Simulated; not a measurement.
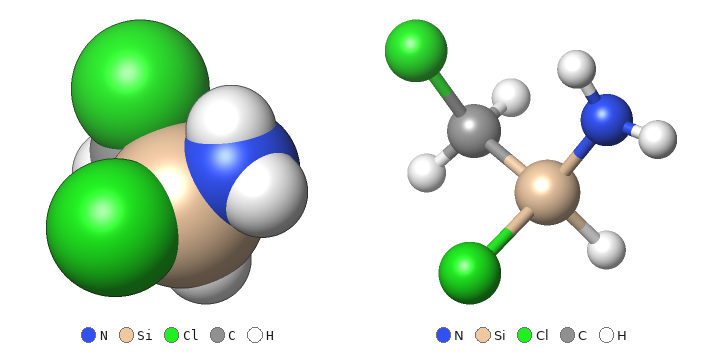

Two views of one molecule.

Computed geometry: PBE0-D4/def2-TZVP optimisation.

Identify the structure.

The molecule is CH₅Cl₂NSi. SMILES: `N[Si@@H](Cl)CCl`. It has no ring. Among its groups: C–Cl bond, Si–H bond, Si–N bond. The point group is C1. Coordination, clear cases only: 1 Si tetrahedral; 1 C tetrahedral.

More results for the same structure follow; atom numbers are the same in all pictures, views and colours differ.

## Shape

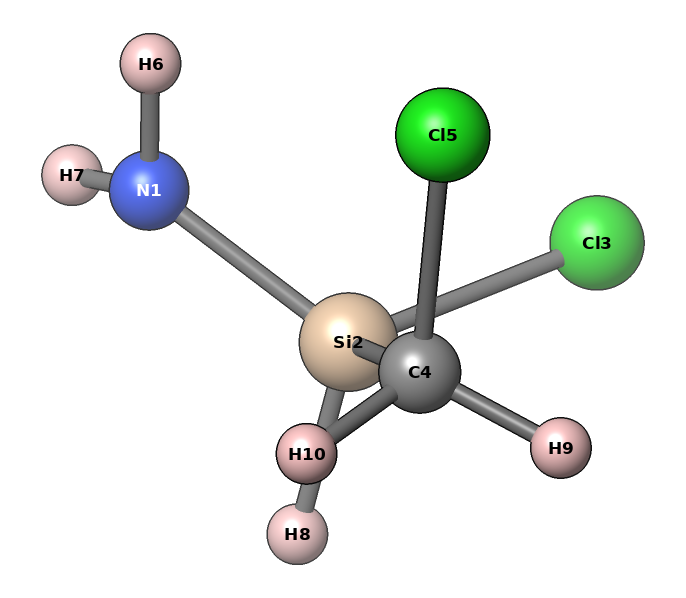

Si2 lies behind C4. The molecule seen a little off the C4–Si2 bond, C4 in front. Distant atoms are faded towards the background colour.

Question: What is the torsion angle Cl5–C4–Si2–Cl3? The sign is positive where the front bond must turn clockwise to cover the back bond.

Answer: 74°, synclinal (gauche). The bonds about C4–Si2 are staggered.

## Electronic properties

Level of theory: RKS revPBE-D4/def2-TZVPP.

Question: Estimate the LUMO energy (Kohn–Sham orbital).

Answer: −0.90 eV.

Question: Give the dispersion correction at this level.

Answer: −76.7 kJ/mol.

Question: What is the HOMO energy (Kohn–Sham orbital)?

Answer: −6.52 eV.

## Dipole moment

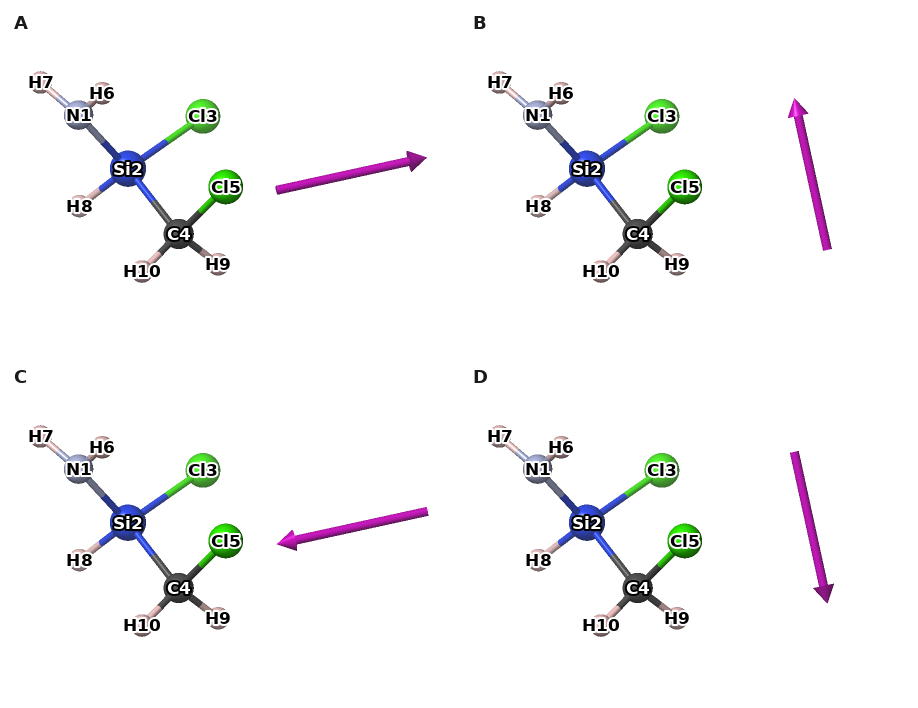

The same molecule four times, each with an arrow. Properties computed with RKS ωB97M-V/def2-TZVPP.

Question: Which arrow points along the dipole moment, from the negative to the positive end?

Answer: C. The dipole moment is 1.89 D; it points from the side of Cl3 to the side of H7 (the outermost atoms at the two ends).

## Vibrations

Harmonic vibrations computed with RKS PBE0-D4/def2-TZVP at a stationary point of the same level.

Question: How many vibrational modes are there, and where do they lie?

Answer: 24 modes: 61, 130, 192, 233, 268, 353, 452, 513, 615, 724, 748, 783, 846, 894, 930, 1126, 1201, 1427, 1575, 2250, 3091, 3158, 3597, 3694 cm⁻¹.

Wall-clock times with 10 atoms in the input: revPBE-D4/def2-TZVPP single point, 2.3 s; wB97M-V/def2-TZVPP single point, 13 s; PBE0-D4/def2-TZVP relaxation, 32 s; PBE0-D4/def2-TZVP vibrational analysis, 2.5 min. They ran on 4 threads of Arm Neoverse V2. Launch command: `dft run in.yaml --threads 4 --pin off --events-out ev --progress --plain --max-ram 10444MiB`. The times give a sense of scale, and aren't a controlled comparison. The hosts were shared, so the times are rough. The program was a development build.
